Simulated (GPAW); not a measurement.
# How bonding lowers the inner potential of KBr

KBr (space group Fm3̄m, No. 225), with a = 6.694 Å. An unrelaxed 13.4 Å thick slab with its faces normal to [001] was run with PBE in GPAW. The curves are averages over planes parallel to the faces: above, the electron density less that of free spherical atoms; below, what this does to the electrostatic potential. Grey lines mark the atomic planes; the vacuum lies on both sides.

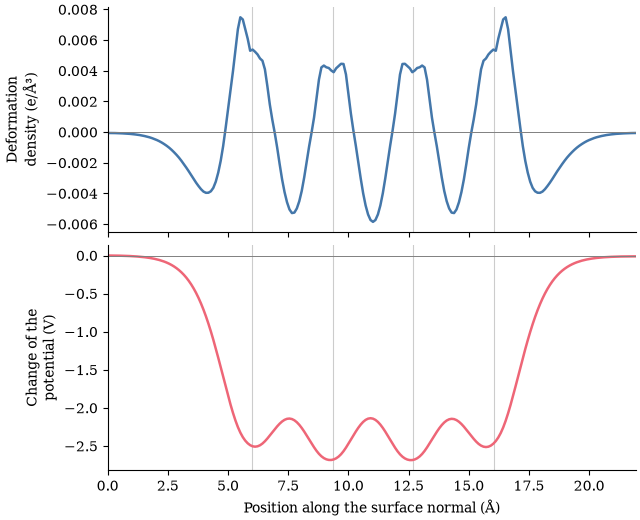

Averaged over the slab the potential changes by −2.36 V. Superposed free atoms alone have a mean inner potential of 10.01 V, so the slab comes to 7.65 V. The inner potential measures how far the electron clouds reach out, and bonding draws them in.

Values given without a source come from calculations.

Wall times of the underlying runs (GPAW, PBE, KBr, cutoff 450 eV), all on 4 MPI ranks of Arm Neoverse N1, shared host:

| run | atoms | k-mesh | wall time |
| --- | --- | --- | --- |
| SCF and density | 2 | 5×5×5 | 7.7 s |
| slab of the crystal | – | 3×3×1 | 73 s |
